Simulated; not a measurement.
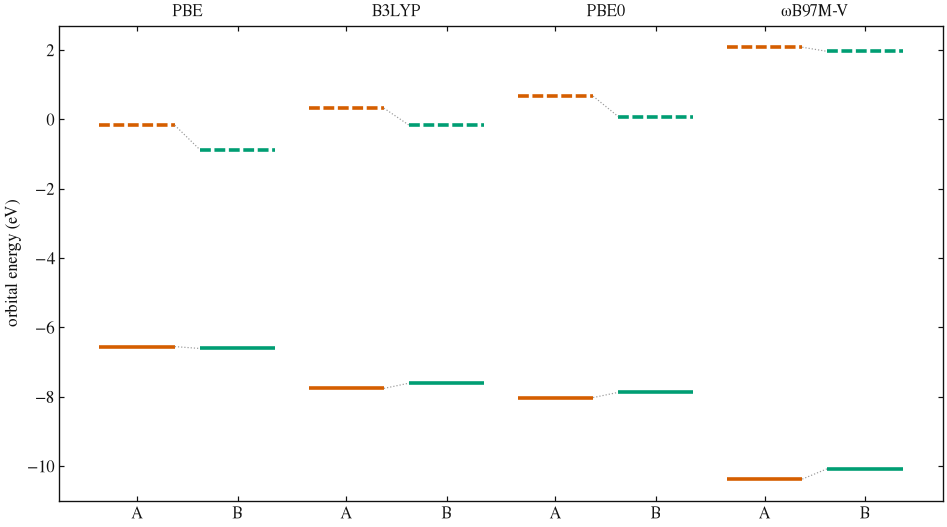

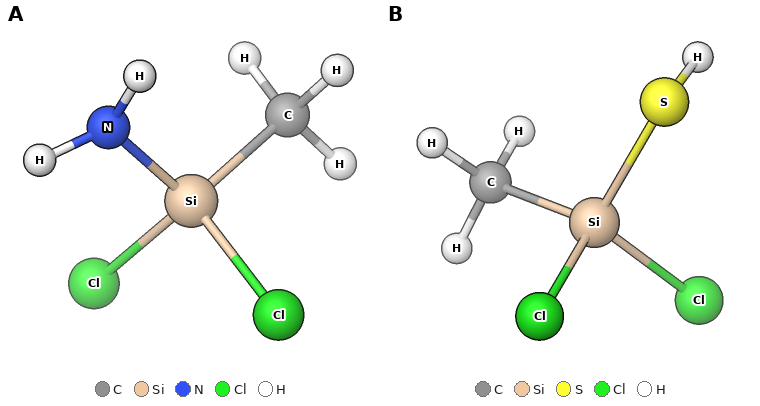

One change: A, CH₅Cl₂NSi (SMILES C[Si](N)(Cl)Cl), becomes B, CH₄Cl₂SSi (SMILES C[Si](S)(Cl)Cl). NH₂ on Si is replaced by SH. HOMO (solid) and LUMO (dashed) computed in def2-TZVPP at PBE0-D4/def2-TZVP geometries, both minima by their frequencies, gas phase. Empty levels above zero depend strongly on the basis.

What does the change do to HOMO and LUMO?

Answer. PBE: the HOMO falls by 0.05 eV, the LUMO falls by 0.71 eV, and the separation goes from 6.38 to 5.73 eV. B3LYP: the HOMO rises by 0.15 eV, the LUMO falls by 0.49 eV, and the separation goes from 8.08 to 7.44 eV. PBE0: the HOMO rises by 0.15 eV, the LUMO falls by 0.59 eV, and the separation goes from 8.69 to 7.96 eV. ωB97M-V: the HOMO rises by 0.30 eV, the LUMO falls by 0.12 eV, and the separation goes from 12.46 to 12.04 eV.

Do the functionals agree on the effect?

Answer. Not on every direction; the HOMO shift lies between −0.05 and 0.30 eV and the LUMO shift between −0.71 and −0.12 eV, while the separations themselves differ by up to 6.3 eV between functionals.
